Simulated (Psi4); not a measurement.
# SiH$_{4}$S: excited-state calculation

System: SiH$_{4}$S.
Method: TDA (XLYP)/cc-pwCVDZ, RKS (Psi4 1.11).

The geometry comes from this level: PBE0-D4/def2-TZVP (4 decimals).

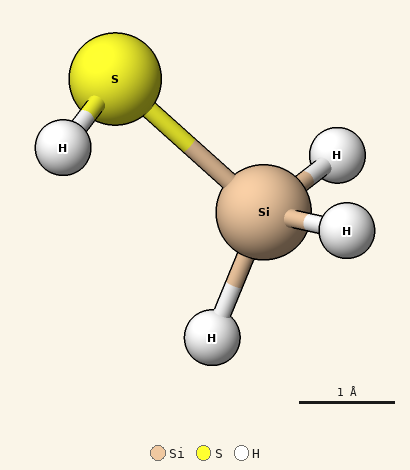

The structure as given in the input (ball-and-stick view, seen at a tilt). Bond lengths as drawn: H–S 1.34 Å, H–Si 1.48 Å and S–Si 2.14 Å.

## Input (h4ssi.py)
```python
import psi4
from rdkit import Chem

psi4.set_memory('1600 MB')
psi4.set_num_threads(1)
psi4.set_output_file('h4ssi.out', False)

rd = Chem.SDMolSupplier('h4ssi.sdf', removeHs=False, sanitize=False)[0]
xyz = rd.GetConformer().GetPositions()
atoms = '\n'.join(f'{a.GetSymbol()} {x:.4f} {y:.4f} {z:.4f}' for a, (x, y, z) in zip(rd.GetAtoms(), xyz))
geom = psi4.geometry('0 1\n' + atoms + '\nsymmetry c1')

psi4.set_options({
    'basis': 'cc-pwCVDZ',
    'scf_type': 'pk',
    'tdscf_states': 10,
    'tdscf_tda': True,
})

energy_value = psi4.energy("td-xlyp", molecule=geom)
print(f'td-xlyp energy: {energy_value:.10f} Eh')
for k, v in sorted(psi4.core.scalar_variables().items()):
    print(f'{k:45s} {v:18.10f}')
```

## File h4ssi.sdf
```

     RDKit          3D

  6  5  0  0  0  0  0  0  0  0999 V2000
   -0.1698   -0.2634   -0.4360 Si  0  0  0  0  0  4  0  0  0  0  0  0
    0.9073   -0.0126    1.3928 S   0  0  0  0  0  0  0  0  0  0  0  0
   -1.6298   -0.0743   -0.2416 H   0  0  0  0  0  0  0  0  0  0  0  0
    0.1086   -1.6583   -0.8525 H   0  0  0  0  0  0  0  0  0  0  0  0
    0.2998    0.6812   -1.4811 H   0  0  0  0  0  0  0  0  0  0  0  0
    0.5261    1.2633    1.5723 H   0  0  0  0  0  0  0  0  0  0  0  0
  2  1  1  0
  3  1  1  0
  4  1  1  0
  5  1  1  0
  6  2  1  0
M  END
$$$$
```

Run on 1 thread of Intel Xeon @ 2.60GHz (Ice Lake), 24 GiB of memory available, shared host.

Launched with:
```bash
python h4ssi.py
```

## Output
```
Psi4 1.11 release

   => Loading Basis Set <=

    Name: CC-PWCVDZ
    Role: ORBITAL
    Keyword: BASIS

         ---------------------------------------------------------
                                   SCF
                              RKS Reference
                        1 Threads,   1525 MiB Core
         ---------------------------------------------------------

  ==> Geometry <==

    Molecular point group: c1
    Full point group: C1

    Geometry (in Angstrom), charge = 0, multiplicity = 1:

       Center              X                  Y                   Z               Mass
    ------------   -----------------  -----------------  -----------------  -----------------
         SI          -0.537992054462    -0.145263438010    -0.925557162067    27.976926534650
         S            0.539107945538     0.105536561990     0.903242837933    31.972071174400
         H           -1.997992054462     0.043836561990    -0.731157162067     1.007825032230
         H           -0.259592054462    -1.540163438010    -1.342057162067     1.007825032230
         H           -0.068392054462     0.799336561990    -1.970657162067     1.007825032230
         H            0.157907945538     1.381436561990     1.082742837933     1.007825032230

  Running in c1 symmetry.

  Rotational constants: A =      2.20016  B =      0.21021  C =      0.20563 [cm^-1]
  Rotational constants: A =  65959.09069  B =   6302.00062  C =   6164.71393 [MHz]
  Nuclear repulsion =   89.238634659737230

  Charge       = 0
  Multiplicity = 1
  Electrons    = 34
  Nalpha       = 17
  Nbeta        = 17

  ==> Algorithm <==

  SCF Algorithm Type is PK.
  DIIS enabled.
  MOM disabled.
  Fractional occupation disabled.
  Guess Type is SAD.
  Energy threshold   = 1.00e-06
  Density threshold  = 1.00e-06
  Integral threshold = 1.00e-12

  ==> Primary Basis <==

  Basis Set: CC-PWCVDZ
    Blend: CC-PWCVDZ
    Number of shells: 34
    Number of basis functions: 74
    Number of Cartesian functions: 78
    Spherical Harmonics?: true
    Max angular momentum: 2

  ==> DFT Potential <==

   => LibXC <=

    Version 7.1.2

   => Composite Functional: XLYP <=

    XLYP GGA Exchange-Correlation Functional

    Deriv               =              1
    GGA                 =           TRUE
    Meta                =          FALSE

    Exchange Hybrid     =          FALSE
    MP2 Hybrid          =          FALSE

   => Exchange Functionals <=

    -0.0690   Slater exchange
    0.7220         Becke 88

   => Correlation Functionals <=

    1.0000   Lee, Yang & Parr

   => LibXC Density Thresholds  <==

    XC_GGA_XC_XLYP:  1.00E-15

   => Molecular Quadrature <=

    Radial Scheme          =       TREUTLER
    Pruning Scheme         =           NONE
    Nuclear Scheme         =       TREUTLER

    Blocking Scheme        =         OCTREE
    BS radius alpha        =              1
    Pruning alpha          =              1
    Radial Points          =             75
    Spherical Points       =            302
    Total Points           =         129764
    Total Blocks           =           1039
    Max Points             =            256
    Max Functions          =             74
    Weights Tolerance      =       1.00E-15

  ==> Integral Setup <==

  Using in-core PK algorithm.
   Calculation information:
      Number of atoms:                   6
      Number of AO shells:              34
      Number of primitives:            126
      Number of atomic orbitals:        78
      Number of basis functions:        74

      Integral cutoff                 1.00e-12
      Number of threads:                 1

  Performing in-core PK
  Using 7703400 doubles for integral storage.
  We computed 174821 shell quartets total.
  Whereas there are 177310 unique shell quartets.

  ==> DiskJK: Disk-Based J/K Matrices <==

    J tasked:                  Yes
    K tasked:                   No
    wK tasked:                  No
    Memory [MiB]:              904
    Schwarz Cutoff:          1E-12

  Cached 100.0% of DFT collocation blocks in 0.234 [GiB].

  Minimum eigenvalue in the overlap matrix is 1.0641605761E-02.
  Reciprocal condition number of the overlap matrix is 2.6841239180E-03.
    Using symmetric orthogonalization.

  ==> Pre-Iterations <==

  SCF Guess: Superposition of Atomic Densities via on-the-fly atomic UHF (no occupation information).

   -------------------------
    Irrep   Nso     Nmo
   -------------------------
     A         74      74
   -------------------------
    Total      74      74
   -------------------------

  ==> Iterations <==

                        Total Energy        Delta E     RMS |[F,P]|

   @RKS iter SAD:  -690.03508835952061   -6.90035e+02   0.00000e+00
   @RKS iter   1:  -690.22122814493935   -1.86140e-01   7.77752e-03 ADIIS/DIIS
   @RKS iter   2:  -690.22460877359072   -3.38063e-03   7.01171e-03 ADIIS/DIIS
   @RKS iter   3:  -690.32724053952893   -1.02632e-01   1.12360e-03 ADIIS/DIIS
   @RKS iter   4:  -690.33154886765578   -4.30833e-03   2.08692e-04 ADIIS/DIIS
   @RKS iter   5:  -690.33165688984229   -1.08022e-04   7.85386e-05 DIIS
   @RKS iter   6:  -690.33167382739589   -1.69376e-05   2.13293e-05 DIIS
   @RKS iter   7:  -690.33167518115283   -1.35376e-06   5.03481e-06 DIIS
   @RKS iter   8:  -690.33167528194383   -1.00791e-07   6.25757e-07 DIIS
  Energy and wave function converged.

  ==> Post-Iterations <==

   Electrons on quadrature grid:
      Ntotal   =   34.0000060741 ; deviation = 6.074e-06

    Orbital Energies [Eh]
    ---------------------

    Doubly Occupied:

       1A    -88.129130     2A    -65.516276     3A     -7.663713
       4A     -5.691257     5A     -5.687627     6A     -5.681428
       7A     -5.072179     8A     -3.490297     9A     -3.487850
      10A     -3.487556    11A     -0.664765    12A     -0.481232
      13A     -0.372911    14A     -0.319094    15A     -0.311784
      16A     -0.289170    17A     -0.219457

    Virtual:

      18A     -0.014937    19A     -0.005787    20A      0.025220
      21A      0.034377    22A      0.047279    23A      0.200234
      24A      0.225269    25A      0.230665    26A      0.234783
      27A      0.258903    28A      0.311844    29A      0.336951
      30A      0.374511    31A      0.384722    32A      0.411005
      33A      0.456891    34A      0.477347    35A      0.484545
      36A      0.540361    37A      0.589951    38A      0.604388
      39A      0.623085    40A      0.693043    41A      0.797786
      42A      0.804713    43A      0.874376    44A      0.993609
      45A      1.173926    46A      1.316615    47A      1.322223
      48A      1.364078    49A      1.388403    50A      1.461328
      51A      1.560370    52A      1.582830    53A      1.784995
      54A      1.905665    55A      1.913280    56A      1.968291
      57A      3.504470    58A      3.512605    59A      3.545828
      60A      3.545937    61A      3.556689    62A      3.849352
      63A      3.854346    64A      3.867141    65A      4.587863
      66A      4.599176    67A      4.634388    68A      4.662932
      69A      4.819349    70A      6.893112    71A      7.000011
      72A      7.170796    73A      9.711302    74A     14.778583

    Final Occupation by Irrep:
              A
    DOCC [    17 ]
    NA   [    17 ]
    NB   [    17 ]

  @RKS Final Energy:  -690.33167528194383

   => Energetics <=

    Nuclear Repulsion Energy =             89.2386346597372295
    One-Electron Energy =               -1131.4559159479076698
    Two-Electron Energy =                 400.2190374439271636
    DFT Exchange-Correlation Energy =     -48.3334314377005825
    Empirical Dispersion Energy =           0.0000000000000000
    VV10 Nonlocal Energy =                  0.0000000000000000
    Total Energy =                       -690.3316752819438307

Computation Completed

Properties will be evaluated at   0.000000,   0.000000,   0.000000 [a0]

Properties computed using the SCF density matrix

 Multipole Moments:

 ------------------------------------------------------------------------------------
     Multipole            Electronic (a.u.)      Nuclear  (a.u.)        Total (a.u.)
 ------------------------------------------------------------------------------------

 L = 1.  Multiply by 2.5417464519 to convert [e a0] to [Debye]
 Dipole X            :          1.8181785           -2.0300002           -0.2118217
 Dipole Y            :         -0.3688144            0.6412655            0.2724511
 Dipole Z            :          2.6075368           -2.7723104           -0.1647737
 Magnitude           :                                                    0.3824244

 ------------------------------------------------------------------------------------

	total time  =          7 seconds =       0.12 minutes

******************************************************************************************
**********                               WARNING                                **********
**********       The names of excited state variables changed between 1.5       **********
**********     and 1.6. For a quick solution, remove the symmetry specifier     **********
**********   from the variable name. For full details, see 'Notes on Psivars'   **********
**********                        in the documentation.                         **********
******************************************************************************************

         ---------------------------------------------------------
                         TDSCF excitation energies
         ---------------------------------------------------------

  ==> Options <==

     Residual threshold  : 1.0000e-04
     Initial guess       : denominators
     Reference           : RHF
     Solver type         : TDA (Davidson)

  ==> Requested Excitations <==

      10 singlet states with A symmetry

  ==> Seeking the lowest 10 singlet states with A symmetry

                         Generalized Davidson Solver

  ==> Options <==

    Max number of iterations        = 60
    Eigenvector tolerance           = 1.0000e-04
    Max number of expansion vectors = 2000

  => Iterations <=
                           Max[D[value]]     Max[|R|]   # vectors
  DavidsonSolver iter   1:   3.20943e-01  5.63168e-02     40
  DavidsonSolver iter   2:   2.33623e-03  6.77963e-03     50
  DavidsonSolver iter   3:   3.17881e-05  6.62383e-04     60
  DavidsonSolver iter   4:   1.48885e-07  6.90527e-05     64      Converged

******************************************************************************************
**********                               WARNING                                **********
**********  Length-gauge rotatory strengths are **NOT** gauge-origin invariant  **********
******************************************************************************************

                                    Excitation Energy         Total Energy        Oscillator Strength             Rotatory Strength
     #   Sym: GS->ES (Trans)        au              eV              au          au (length)    au (velocity)    au (length)    au (velocity)
    ---- -------------------- --------------- --------------- --------------- --------------- --------------- --------------- ---------------
     1        A->A (1 A)       0.21153         5.75592        -690.12015       0.0102          0.0316         -0.0001         -0.0000
     2        A->A (1 A)       0.22057         6.00188        -690.11111       0.0034          0.0001         -0.0001         -0.0001
     3        A->A (1 A)       0.24587         6.69033        -690.08581       0.0000          0.0001         -0.0001         -0.0002
     4        A->A (1 A)       0.26422         7.18968        -690.06746       0.0085          0.0011         -0.0000         -0.0000
     5        A->A (1 A)       0.27272         7.42115        -690.05895       0.0077          0.0228          0.0001          0.0001
     6        A->A (1 A)       0.28761         7.82615        -690.04407       0.0439          0.0414          0.0005          0.0004
     7        A->A (1 A)       0.30258         8.23362        -690.02910       0.0015          0.0024         -0.0001         -0.0002
     8        A->A (1 A)       0.30940         8.41921        -690.02228       0.0112          0.0097          0.0000          0.0003
     9        A->A (1 A)       0.31103         8.46366        -690.02064       0.0630          0.0263         -0.0005         -0.0006
     10       A->A (1 A)       0.31990         8.70480        -690.01178       0.0050          0.0084          0.0007          0.0007

Contributing excitations
Only contributions with abs(coeff) > 1.00e-01 will be printed:

Excited State    1 (1 A):   0.21153 au   215.40 nm f = 0.0102
  Sums of squares: Xssq =  1.000000e+00
     17a  ->  18a    -0.986114 (97.242%)
     17a  ->  19a     0.131400 ( 1.727%)

Excited State    2 (1 A):   0.22057 au   206.58 nm f = 0.0034
  Sums of squares: Xssq =  1.000000e+00
     17a  ->  18a     0.129904 ( 1.687%)
     17a  ->  19a     0.989257 (97.863%)

Excited State    3 (1 A):   0.24587 au   185.32 nm f = 0.0000
  Sums of squares: Xssq =  1.000000e+00
     17a  ->  20a    -0.998110 (99.622%)

Excited State    4 (1 A):   0.26422 au   172.45 nm f = 0.0085
  Sums of squares: Xssq =  1.000000e+00
     16a  ->  18a     0.263906 ( 6.965%)
     16a  ->  19a    -0.302037 ( 9.123%)
     17a  ->  21a     0.910936 (82.980%)

Excited State    5 (1 A):   0.27272 au   167.07 nm f = 0.0077
  Sums of squares: Xssq =  1.000000e+00
     17a  ->  22a    -0.986531 (97.324%)

Excited State    6 (1 A):   0.28761 au   158.42 nm f = 0.0439
  Sums of squares: Xssq =  1.000000e+00
     13a  ->  19a    -0.117002 ( 1.369%)
     15a  ->  18a    -0.172144 ( 2.963%)
     16a  ->  18a     0.869507 (75.604%)
     16a  ->  19a     0.422244 (17.829%)
     17a  ->  21a    -0.102214 ( 1.045%)

Excited State    7 (1 A):   0.30258 au   150.58 nm f = 0.0015
  Sums of squares: Xssq =  1.000000e+00
     15a  ->  18a     0.873920 (76.374%)
     16a  ->  19a     0.434508 (18.880%)
     16a  ->  20a    -0.111492 ( 1.243%)
     17a  ->  21a     0.123746 ( 1.531%)

Excited State    8 (1 A):   0.30940 au   147.26 nm f = 0.0112
  Sums of squares: Xssq =  1.000000e+00
     14a  ->  18a     0.950951 (90.431%)
     14a  ->  19a     0.270122 ( 7.297%)

Excited State    9 (1 A):   0.31103 au   146.49 nm f = 0.0630
  Sums of squares: Xssq =  1.000000e+00
     13a  ->  18a    -0.114321 ( 1.307%)
     15a  ->  18a    -0.210457 ( 4.429%)
     15a  ->  19a    -0.880455 (77.520%)
     15a  ->  20a    -0.186325 ( 3.472%)
     16a  ->  18a    -0.158573 ( 2.515%)
     16a  ->  19a     0.239942 ( 5.757%)
     16a  ->  20a    -0.143860 ( 2.070%)
     17a  ->  21a     0.101504 ( 1.030%)

Excited State   10 (1 A):   0.31990 au   142.43 nm f = 0.0050
  Sums of squares: Xssq =  1.000000e+00
     14a  ->  18a     0.287376 ( 8.259%)
     14a  ->  19a    -0.939499 (88.266%)
     15a  ->  21a    -0.111587 ( 1.245%)

******************************************************************************************
**********                               WARNING                                **********
**********       The names of excited state variables changed between 1.5       **********
**********     and 1.6. For a quick solution, remove the symmetry specifier     **********
**********   from the variable name. For full details, see 'Notes on Psivars'   **********
**********                        in the documentation.                         **********
******************************************************************************************
```

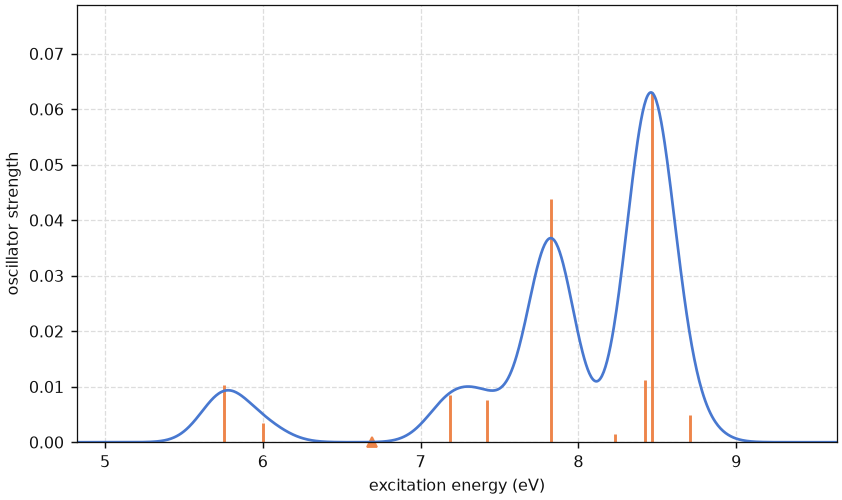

Computed excitations as sticks (degenerate states added up, dark ones marked on the axis), with a Gaussian envelope of 0.35 eV full width at half maximum, scaled to the tallest. Of the 10 states the lowest lies at 5.76 eV (f = 0.010); the strongest line is at 8.46 eV, or 146 nm (f = 0.063).

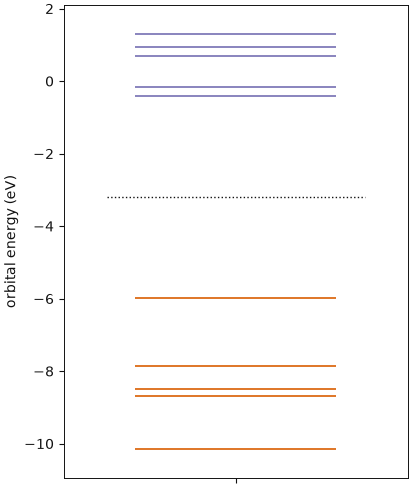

Orbital energies near the frontier; the dotted line parts filled from empty levels, and levels within 0.02 eV of each other stand side by side. Highest filled −5.97 eV, lowest empty −0.41 eV, 5.56 eV apart.

## Results in brief

| quantity | value |
| --- | --- |
| outcome | converged |
| total energy | −690.331675 hartree |
| basis functions | 74 |
| HOMO | −5.97 eV |
| LUMO | −0.41 eV |
| dipole moment | 0.97 D |
| lowest excitation | 5.76 eV |
| wall time | 21 s |
| peak memory | 0.65 GiB |
